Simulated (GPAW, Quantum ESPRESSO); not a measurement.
# C K ELNES/XANES of Mn3GeC (Pm-3m) from DFT, part 2 of 4

Aim: the C K edge of Mn3GeC (Pm-3m) by two routes, a Lanczos recursion (XSpectra) and a sum over empty bands (GPAW), to see which features are robust.

Quantum ESPRESSO 7.5 and GPAW 26.7.0; core-hole supercells, plane-wave PAW LDA.

So far. Step 2 (The field without a hole (Quantum ESPRESSO)): The mesh shows no gap, so the system is treated as a metal and the core electron is put at the Fermi level (neutral cell). Step 3 (Spectrum without a core hole, C atom 5 (Quantum …): Main maxima below 24 eV (height): 2.9 eV (1.73), 8.7 eV (1.54), 15.4 eV (1.18), 16.4 eV (1.45), 17.2 eV (1.42) and 23.4 eV (1.06).

**6. The atom with a core hole (Quantum ESPRESSO)**

Level of this step: all-electron atom with a core hole and its PAW potential, LDA, scalar-relativistic (Quantum ESPRESSO).

The final state has one core electron fewer, so a PAW data set is made for an atom with that hole.

Contents of C.lda-n-kjpaw-1sch.ld1.in:

```
&input
   title='C', zed=6., rel=1, iswitch=3, dft='PZ',
   config='1s1 2s2 2p3'
/
&inputp
   file_pseudopw='C.lda-n-kjpaw-1sch.UPF', author='',
   lpaw=.true.,
   pseudotype=3,
   lloc=-1,
   rcloc=0.9,
   which_augfun='PSQ',
   rmatch_augfun_nc=.true.,
   nlcc=.true.,
   new_core_ps=.true.,
   rcore=0.7,
   tm=.true.,
   zval=5,
   lgipaw_reconstruction=.true., use_paw_as_gipaw=.true.
/
4
2S  1  0  2.00  0.00  1.00  1.20  0.0
2S  1  0  0.00  3.00  1.00  1.20  0.0
2P  2  1  3.00  0.00  0.90  1.40  0.0
2P  2  1  0.00  0.05  0.90  1.40  0.0
```

On the command line:

```
$ ld1.x < C.lda-n-kjpaw-1sch.ld1.in > C.lda-n-kjpaw-1sch.ld1.out
```

The program printed:

```text
     [... banner and references ...]
PAW data will be used for GIPAW calculation
     --------------------------- All-electron run ----------------------------

     C
     scalar relativistic calculation

     atomic number is  6.00
     dft =PZ   lsd =0 sic =0 latt =0  beta=0.20 tr2=1.0E-14
     Exchange-correlation= PZ
                           (   1   1   0   0   0   0   0)
     mesh =1073 r(mesh) = 100.30751 a.u. xmin = -7.00 dx = 0.01250
     1 Ry =  13.60569312 eV, c = 137.03599908

     n l     nl                  e(Ry)          e(Ha)          e(eV)
     1 0     1S 1( 1.00)       -23.2328       -11.6164      -316.0979
     2 0     2S 1( 2.00)        -1.1818        -0.5909       -16.0797
     2 1     2P 1( 3.00)        -0.5717        -0.2859        -7.7784

     final scf error:  6.3E-15 reached in  32 iterations

     Etot =     -53.774043 Ry,     -26.887022 Ha,    -731.633133 eV

     Ekin =      53.372641 Ry,      26.686321 Ha,     726.171780 eV
     Encl =    -128.611913 Ry,     -64.305957 Ha,   -1749.854222 eV
     Eh   =      28.740609 Ry,      14.370304 Ha,     391.035902 eV
     Exc  =      -7.275380 Ry,      -3.637690 Ha,     -98.986593 eV

     normalization and overlap integrals

     s(1S/1S) =  1.000000  <r> =   0.2594  <r2> =    0.0906  r(max) =   0.1688
     s(1S/2S) = -0.000134
     s(2S/2S) =  1.000000  <r> =   1.4319  <r2> =    2.4901  r(max) =   1.1005
     s(2P/2P) =  1.000000  <r> =   1.4619  <r2> =    2.8072  r(max) =   0.9712

     ------------------------ End of All-electron run ------------------------

     --------------------- Generating PAW atomic setup --------------------

      Generating local potential from pseudized AE potential:
      Matching radius rcloc =   0.9000

[...]
(   1   1   0   0   0   0   0)
     mesh =1073 r(mesh) = 100.30751 a.u. xmin = -7.00 dx = 0.01250
     1 Ry =  13.60569312 eV, c = 137.03599908

     n l     nl                  e(Ry)          e(Ha)          e(eV)
[...]
final scf error:  6.3E-15 reached in  32 iterations

     Etot =     -53.774043 Ry,     -26.887022 Ha,    -731.633133 eV

     Ekin =      53.372641 Ry,      26.686321 Ha,     726.171780 eV
     Encl =    -128.611913 Ry,     -64.305957 Ha,   -1749.854222 eV
     Eh   =      28.740609 Ry,      14.370304 Ha,     391.035902 eV
     Exc  =      -7.275380 Ry,      -3.637690 Ha,     -98.986593 eV

     normalization and overlap integrals

     s(1S/1S) =  1.000000  <r> =   0.2594  <r2> =    0.0906  r(max) =   0.1688
     s(1S/2S) = -0.000134
     s(2S/2S) =  1.000000  <r> =   1.4319  <r2> =    2.4901  r(max) =   1.1005
     s(2P/2P) =  1.000000  <r> =   1.4619  <r2> =    2.8072  r(max) =   0.9712

     ------------------------ End of All-electron run ------------------------

     ---------------------- Testing the pseudopotential ----------------------

     C
     scalar relativistic calculation

     atomic number is  6.00   valence charge is  5.00
     dft = SLA  PZ   NOGX NOGC   lsd =0 sic =0 latt =0  beta=0.20 tr2=1.0E-14
     mesh =1073 r(mesh) = 100.30751 xmin = -7.00 dx = 0.01250

     n l     nl             e AE (Ry)        e PS (Ry)    De AE-PS (Ry)
     1 0     2S   1( 2.00)       -1.18184       -1.18185        0.00001
     2 1     2P   1( 3.00)       -0.57170       -0.57171        0.00000

     eps = 2.8E-17  iter =  4

     Etot =     -53.774043 Ry,     -26.887022 Ha,    -731.633133 eV
     Etotps =   -21.421566 Ry,     -10.710783 Ha,    -291.455247 eV

     Ekin =      19.252164 Ry,       9.626082 Ha,     261.939038 eV
     Encl =     -49.305716 Ry,     -24.652858 Ha,    -670.838446 eV
     Ehrt =      15.907365 Ry,       7.953682 Ha,     216.430725 eV
     Ecxc =      -7.275378 Ry,      -3.637689 Ha,     -98.986565 eV
     (Ecc =      -0.299787 Ry,      -0.149894 Ha,      -4.078811 eV)

     ---------------------- End of pseudopotential test ----------------------
```

Elapsed: 0.63 s, on 1 MPI rank of Arm Neoverse V2, shared host; peak memory 0.12 GiB.

Removing the core electron and adding it to the valence shell costs the free atom 287.2 eV.

**7. Supercell with XCH, C atom 5 (Quantum ESPRESSO)**

The holes are 5.4 Å apart. The excited electron is kept in the cell, where it fills the lowest empty states and screens the hole.

Contents of scf.in:

```
&control
   calculation='scf', prefix='x', pseudo_dir='../pp', outdir='tmp', tprnfor=.true.
/
&system
   ibrav=0, nat=10, ntyp=4, nbnd=78
   ecutwfc=57, ecutrho=560
   occupations='smearing', smearing='mv', degauss=0.015
   nspin=2
   starting_magnetization(2)=0.40
/
&electrons
   conv_thr=1.0e-07, electron_maxstep=120
   mixing_beta=0.3, mixing_mode='local-TF'
/
ATOMIC_SPECIES
Ge 1.0 Ge.lda-n-kjpaw.UPF
Mn 1.0 Mn.lda-spn-kjpaw.UPF
C0 1.0 C.lda-n-kjpaw-1sch.UPF
C 1.0 C.lda-n-kjpaw.UPF
CELL_PARAMETERS angstrom
  3.79336200 0.00000000 3.79336200
  0.00000000 3.79336200 3.79336200
  0.00000000 -3.79336200 3.79336200
ATOMIC_POSITIONS crystal
Ge   0.00000000 0.00000000 0.00000000
Ge   0.00000000 0.50000000 0.50000000
Mn   0.50000000 0.00000000 0.50000000
Mn   0.50000000 0.50000000 0.00000000
Mn   0.00000000 0.50000000 0.00000000
Mn   0.00000000 0.00000000 0.50000000
Mn   0.50000000 0.00000000 0.00000000
Mn   0.50000000 0.50000000 0.50000000
C0   0.50000000 0.25000000 0.75000000
C    0.50000000 0.75000000 0.25000000
K_POINTS automatic
7 7 7 0 0 0
```

On the command line:

```
$ OMP_NUM_THREADS=1 mpirun --oversubscribe --bind-to none -np 4 pw.x -nk 4 -in scf.in > scf.out
```

The program printed:

```text
     [... banner and references ...]
[banner, memory and clock lines left out]
using ibrav=0 with symmetry is DISCOURAGED, use correct ibrav instead

     G-vector sticks info

     bravais-lattice index     =            0
     lattice parameter (alat)  =      10.1377  a.u.
     unit-cell volume          =     736.7149 (a.u.)^3
     number of atoms/cell      =           10
     number of atomic types    =            4
     number of electrons       =       107.00
     number of Kohn-Sham states=           78
     kinetic-energy cutoff     =      57.0000  Ry
     charge density cutoff     =     560.0000  Ry
     scf convergence threshold =      1.0E-07
     mixing beta               =       0.3000
     number of iterations used =            8  local-TF  mixing
     Exchange-correlation= SLA  PZ   NOGX NOGC
                           (   1   1   0   0   0   0   0)

     celldm(1)=  10.137670  celldm(2)=   0.000000  celldm(3)=   0.000000
     celldm(4)=   0.000000  celldm(5)=   0.000000  celldm(6)=   0.000000

     crystal axes: (cart. coord. in units of alat)
               a(1) = (   0.707107   0.000000   0.707107 )
               a(2) = (   0.000000   0.707107   0.707107 )
               a(3) = (   0.000000  -0.707107   0.707107 )

     reciprocal axes: (cart. coord. in units 2 pi/alat)
               b(1) = (  1.414214  0.000000 -0.000000 )
               b(2) = ( -0.707107  0.707107  0.707107 )
               b(3) = ( -0.707107 -0.707107  0.707107 )

     PseudoPot. #1 for Ge:     Pseudo is Projector augmented-wave + core cor, Zval =  4.0

[...]
k = 0.0000 0.0000 0.0000 (  5329 PWs)   bands (ev):

   -62.9318 -62.8873 -62.8873 -62.8873 -62.8658 -62.8658 -32.3992 -32.2226
   -32.2226 -32.2226 -32.1118 -32.1118 -32.1118 -32.0046 -32.0046 -31.9809
   -31.9809 -31.9809 -31.9356 -31.9356 -31.9356 -31.8972 -31.8972 -31.8972
[...]
16.6638  16.6638  16.6638  16.7639  16.8159  16.8159  16.8159  16.8904
    16.8904  16.8904  18.2772  18.9968  18.9968  18.9968  22.7548  22.7548
    24.5969  25.6462  25.6462  25.6462  28.0500  28.3892

     [... bands of 39 further k-points ...]

     the Fermi energy is    16.1281 ev

!    total energy              =   -2049.76230145 Ry
     total all-electron energy =    -22392.881922 Ry
     estimated scf accuracy    <       0.00000005 Ry
     smearing contrib. (-TS)   =       0.00076582 Ry
     internal energy E=F+TS    =   -2049.76306727 Ry

     The total energy is F=E-TS. E is the sum of the following terms:
     one-electron contribution =    -663.64379886 Ry
     hartree contribution      =     394.43568777 Ry
     xc contribution           =    -170.86078826 Ry
     ewald contribution        =    -859.96659067 Ry
     one-center paw contrib.   =    -749.72757726 Ry

     total magnetization       =     4.99 Bohr mag/cell
     absolute magnetization    =     5.66 Bohr mag/cell

     convergence has been achieved in  16 iterations

     Forces acting on atoms (cartesian axes, Ry/au):

     atom    1 type  1   force =     0.00000000    0.00000000   -0.00000000
     atom    2 type  1   force =    -0.00000000   -0.00000000    0.00000000
     atom    3 type  2   force =    -0.00000000    0.00000000    0.00857275
[...]
atom    9 type  3   force =    -0.00000000   -0.00000000    0.00000000
     atom   10 type  4   force =     0.00000000    0.00000000    0.00000000

     Total force =     0.020999     Total SCF correction =     0.000898

     XML data file, charge density, pseudopotentials, collected wavefunctions
```

It took 2.5 min on 4 MPI ranks; peak memory 0.4 GiB.

Energy with the hole: -304670.680 eV, cores included.

**8. Spectrum with XCH, C atom 5 (Quantum ESPRESSO)**

The Lanczos recursion gives the spectrum without computing empty bands; each polarisation needs a run of its own on the full k mesh. xe0 is set between filled and empty states, and states below it are cut, here at the Fermi level, which holds the excited electron. The file of filecore holds the core orbital, taken from the hole-free data set.

Contents of xspectra.in:

```
&input_xspectra
   calculation='xanes_dipole', edge='K'
   prefix='x', outdir='tmp', xiabs=3, xe0=16.1281
   xonly_plot=.false., x_save_file='xanes.sav'
   xniter=3000, xcheck_conv=20, xerror=0.005
   xcoordcrys=.false., xepsilon(1)=1, xepsilon(2)=0, xepsilon(3)=0
/
&plot
   xnepoint=413, xemin=-10, xemax=45, terminator=.true., cut_occ_states=.true.
   xgamma=0.4
/
&pseudos
   filecore='../C.wfc'
/
&cut_occ
   cut_desmooth=0.1, cut_stepl=0.05, cut_stepu=0.05, cut_ierror=1e-5
/
8 8 8 0 0 0
```

On the command line:

```
$ OMP_NUM_THREADS=1 mpirun --oversubscribe --bind-to none -np 4 xspectra.x -nk 4 -in xspectra.in > xspectra.out
```

The program printed:

```text
     [... banner and references ...]
Reading input_file

     calculation: xanes_dipole

     xepsilon  [cartesian coordinates]:   1.000000   0.000000   0.000000

     xonly_plot: FALSE
        => complete calculation: Lanczos + spectrum plot

     filecore (core-wavefunction file): ../C.wfc

     main plot parameters:
        cut_occ_states: TRUE
        gamma_mode:  constant
        -> using xgamma [eV]:  0.40
        xemin [eV]: -10.00
        xemax [eV]:  45.00
        xnepoint:  413
        xe0 [eV]:  16.128100 (energy zero read in input file)

     WARNING: variable ef_r is obsolete

                      Reading SCF save directory: x.save

     tmp/x.save/

     Exchange-correlation= PZ
                           (   1   1   0   0   0   0   0)

     G-vector sticks info

                           Getting the Fermi energy

     From SCF save directory (spin polarized work):
        ehomo [eV]:   16.4922 (highest occupied level:max of up and down)
        elumo [eV]:   16.4948 (lowest occupied level:min of up and down)
        ef    [eV]:   16.4922

     -> ef (in eV) will be written in x_save_file

                           Energy zero of the spectrum

     -> ef will NOT be used as energy zero of the spectrum
       (because xe0 read in input file)

     G-vector sticks info

     bravais-lattice index     =            0
     lattice parameter (alat)  =      10.1377  a.u.
     unit-cell volume          =     736.7149 (a.u.)^3
     number of atoms/cell      =           10
     number of atomic types    =            4
     number of electrons       =       107.00
     number of Kohn-Sham states=           78
     kinetic-energy cutoff     =      57.0000  Ry
     charge density cutoff     =     560.0000  Ry
     Exchange-correlation= PZ
                           (   1   1   0   0   0   0   0)

     celldm(1)=  10.137670  celldm(2)=   0.000000  celldm(3)=   0.000000
     celldm(4)=   0.000000  celldm(5)=   0.000000  celldm(6)=   0.000000

     crystal axes: (cart. coord. in units of alat)
               a(1) = (   0.707107   0.000000   0.707107 )
               a(2) = (   0.000000   0.707107   0.707107 )
               a(3) = (   0.000000  -0.707107   0.707107 )

     reciprocal axes: (cart. coord. in units 2 pi/alat)
               b(1) = (  1.414214  0.000000 -0.000000 )
               b(2) = ( -0.707107  0.707107  0.707107 )
               b(3) = ( -0.707107 -0.707107  0.707107 )

     PseudoPot. #1 for Ge:     Pseudo is Projector augmented-wave + core cor, Zval =  4.0

     PseudoPot. #2 for Mn:     Pseudo is Projector augmented-wave + core cor, Zval = 15.0

     ../pp/C.lda-n-kjpaw-1sch.UPF
     Pseudo is Projector augmented-wave + core cor, Zval =  5.0
     Shape of augmentation charge: PSQ
     Using radial grid of 1073 points,  4 beta functions with:
                l(1) =   0
                l(2) =   0
                l(3) =   1
                l(4) =   1
     Q(r) pseudized with 0 coefficients

     ../pp/C.lda-n-kjpaw.UPF
     Pseudo is Projector augmented-wave + core cor, Zval =  4.0
     Shape of augmentation charge: PSQ
     Using radial grid of 1073 points,  4 beta functions with:
                l(1) =   0
                l(2) =   0
                l(3) =   1
                l(4) =   1
     Q(r) pseudized with 0 coefficients

     atomic species   valence    mass     pseudopotential
     Ge                4.00     1.00000     Ge( 1.00)
     Mn               15.00     1.00000     Mn( 1.00)
     C0                5.00     1.00000     C ( 1.00)
     C                 4.00     1.00000     C ( 1.00)

     Starting magnetic structure
     atomic species   magnetization
     Ge              0.000
     Mn              0.400
     C0              0.000
     C               0.000

     48 Sym. Ops., with inversion, found

   Cartesian axes

     site n.     atom                  positions (alat units)
         1        Ge     tau(   1) = (   0.0000000   0.0000000   0.0000000  )
         2        Ge     tau(   2) = (   0.0000000   0.0000000   0.7071068  )
[...]
8        Mn     tau(   8) = (   0.3535534   0.0000000   1.0606602  )
         9        C0     tau(   9) = (   0.3535534  -0.3535534   1.0606602  )
        10        C      tau(  10) = (   0.3535534   0.3535534   1.0606602  )

     number of k points=   512  Marzari-Vanderbilt smearing, width (Ry)=  0.0150

     Number of k-points >= 100: set verbosity='high' to print them.

     Dense  grid:   164913 G-vectors     FFT dimensions: (  80,  80,  80)

     Smooth grid:    42951 G-vectors     FFT dimensions: (  50,  50,  50)

     The potential is recalculated from file :
     tmp/x.save/charge-density

     Starting wfcs are   76 atomic +    2 random wfcs
     Checking if some PAW data can be deallocated...

               Reading core wavefunction file for the absorbing atom

     ../C.wfc successfully read

                              Attributing the PAW radii
                     for the absorbing atom [units: Bohr radius]

        PAW proj 1: r_paw(l= 0)= 1.80  (1.5*r_cut)
        PAW proj 2: r_paw(l= 0)= 1.80  (1.5*r_cut)
        PAW proj 3: r_paw(l= 1)= 2.10  (1.5*r_cut)
        PAW proj 4: r_paw(l= 1)= 2.10  (1.5*r_cut)

        NB: The calculation will not necessary use all these r_paw values.
            - For a edge in the electric-dipole approximation,
              only the r_paw(l=1) values are used.
            - For a K edge in the electric-quadrupole approximation,
              only the r_paw(l=2) values are used.

            - For a L2 or L3 edge in the electric-quadrupole approximation,

              all projectors (s, p and d) are used.

     init_gipaw_1: projectors nearly linearly dependent:
     ntyp =  4, l/n1/n2 =  1 2 1  0.99384611

                          Starting XANES calculation
                     in the electric dipole approximation

     Method of calculation based on the Lanczos recursion algorithm
        - STEP 1: Construction of a kpoint-dependent Lanczos basis,
          in which the Hamiltonian is tridiagonal (each 'iter'
          corresponds to the calculation of one more Lanczos vector)
        - STEP 2: Calculation of the cross-section as a continued fraction
          averaged over the k-points.

     ... Begin STEP 1 ...

        Radial transition matrix element(s) used in the calculation of the
        initial vector of the Lanczos basis (|tilde{phi}_abs> normalized)
        | For PAW proj. (l=1) #1: radial matrix element =   0.223614813
        | For PAW proj. (l=1) #2: radial matrix element =   0.258003909

NB: the   256 k-point are not all listed below because npool=  4
        |-------------------------------------------------------------
        ! k-point #     1:  ( 0.0000,  0.0000,  0.0000),  0.0020,   1
        |-------------------------------------------------------------
 okvan= T
        |   Norm of the initial Lanczos vector: 0.17340259E+00
        |   Estimated error at iter     20:   1.00640306
        |   Estimated error at iter     40:   0.90246097
        |   Estimated error at iter     60:   0.77344757
        |   Estimated error at iter     80:   0.53518906
        |   Estimated error at iter    100:   0.08832485
        !   => CONVERGED at iter    120 with error=  0.00218099
        |-------------------------------------------------------------
        ! k-point #     2:  (-0.0884, -0.0884,  0.0884),  0.0020,   1
        |-------------------------------------------------------------
 okvan= T
        |   Norm of the initial Lanczos vector: 0.17340262E+00
[...]
!   => CONVERGED at iter    500 with error=  0.00350500
        |-------------------------------------------------------------
     [... 253 further k-points ...]
        ! k-point #   256:  (-0.7071, -0.0000,  1.2374),  0.0020,   1
        |-------------------------------------------------------------
 okvan= T
        |   Norm of the initial Lanczos vector: 0.17340276E+00
[...]
|   Estimated error at iter    220:   0.05487485
        |   Estimated error at iter    240:   0.03613835
        |   Estimated error at iter    260:   0.02223890
        !   => CONVERGED at iter    280 with error=  0.00134716

     Results of STEP 1 successfully written in x_save_file
     x_save_file name:
     ->  xanes.sav
     x_save_file version:  2

     ... End STEP 1 ...

     ... Begin STEP 2 ...

     The spectrum is calculated using the following parameters:
        xe0 [eV]:   16.1281
        the occupied states are elimintate from the spectrum
        xemin [eV]: -10.00
        xemax [eV]:  45.00
        xnepoint:  413
        constant broadening parameter [eV]:    0.400
        Core level energy [eV]:  -284.2
         (from electron binding energy of neutral atoms in X-ray data booklet)

     Cross-section successfully written in xanes.dat

     ... End STEP 2 ...

                                END JOB XSpectra
```

The job ended after 12 min (4 MPI ranks; peak memory 0.27 GiB; 47 min of CPU time).

The C K spectrum, C atom 5, excited-electron core hole (neutral cell) (energy from the energy zero of the input (xe0, at the border of filled and empty states); intensity scaled to a mean of 1 over the first 20 eV; the points at xe0, where the cut of filled states can leave a spike, are interpolated):

| E (eV) | intensity |
| --- | --- |
| -2.0 | 0.08 |
| -0.5 | 0.24 |
| 1.0 | 1.77 |
| 2.5 | 1.84 |
| 4.0 | 1.30 |
| 5.5 | 0.61 |
| 7.0 | 0.89 |
| 8.5 | 1.55 |
| 10.0 | 0.72 |
| 11.5 | 0.58 |
| 13.0 | 0.66 |
| 14.5 | 1.19 |
| 16.0 | 1.20 |
| 17.5 | 0.62 |
| 19.0 | 0.36 |
| 20.5 | 0.37 |
| 22.0 | 0.77 |
| 23.5 | 0.64 |
| 25.0 | 0.52 |
| 26.5 | 0.50 |
| 28.0 | 0.48 |
| 29.5 | 0.52 |
| 31.0 | 0.35 |

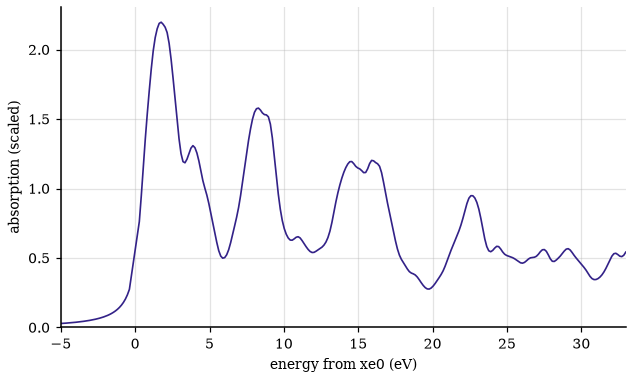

The C K edge, C atom 5, excited-electron core hole (neutral cell): main maxima at 1.7, 3.9 and 8.3 eV.

Main maxima below 24 eV (height): 1.7 eV (2.20), 3.9 eV (1.31), 8.3 eV (1.58), 14.6 eV (1.19), 15.9 eV (1.20) and 22.6 eV (0.95). 

The total-energy difference is 286.10 eV. One term is added: -6.67 eV, since the hole is spin-paired here and a spin-polarised one costs that much less in the free atom (computed apart). The photon energy is then 279.43 eV. The functional leaves an error in such absolute values: in the free atom LDA prices this hole 2.9 eV below PBE (computed apart), and PBE is itself good to a few eV.

(Continued in part 3 of 4.)

[Banner, clock and machine lines of the logs are left out without a mark of their own.]

[Logs are printed without paths, hosts, clocks, repeated set-up lines and the standing remarks that a program may print on its own settings, such as how far it seeks lower states.]

[Hosts, paths, dates, database ids (printed as entryN), source tags and the programs' standing remarks are cut or masked in the printed files.]

[Lists of maxima count a maximum above −3 eV only where it reaches 4 % of the highest in the window and stands out from its surroundings by 2 % of it (1.5 % where it reaches 55 %); shoulders and weaker maxima are passed over, and of the rest the first, up to two pre-edge ones and the few strongest are named.]
